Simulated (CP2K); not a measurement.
# 2-formylthiophene: bond lengths and angles

2-formylthiophene (C₅H₄OS), its geometry optimised with PBE in CP2K. Hydrogen atoms carry no label.

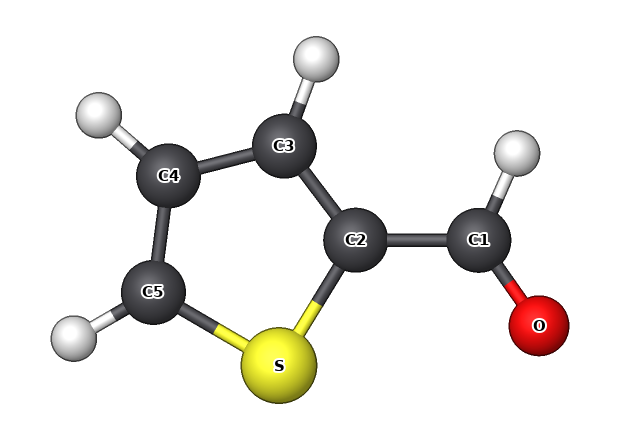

All atoms other than hydrogen lie in one plane, to within 0.01 Å. Among the bonds without hydrogen the shortest is an O–C bond with 1.231 Å, the longest a C–S bond with 1.733 Å.

| bond | length (Å) |
| --- | --- |
| O–C1 | 1.231 |
| C1–C2 | 1.455 |
| C2–C3 | 1.390 |
| C2–S | 1.733 |
| C3–C4 | 1.413 |
| C4–C5 | 1.383 |
| C5–S | 1.712 |

```
   angle  degrees
 O–C1–C2    125.2
C1–C2–C3    127.2
 C1–C2–S    121.6
 C3–C2–S    111.2
C2–C3–C4    112.8
C3–C4–C5    111.9
 C4–C5–S    112.7
 C2–S–C5     91.5
```

Cost of the run (CP2K, relaxation, PBE, C5H4OS, 11 atoms, basis TZV2P-MOLOPT): 6.2 min of wall time on 2 threads of Arm Neoverse N1, shared host.
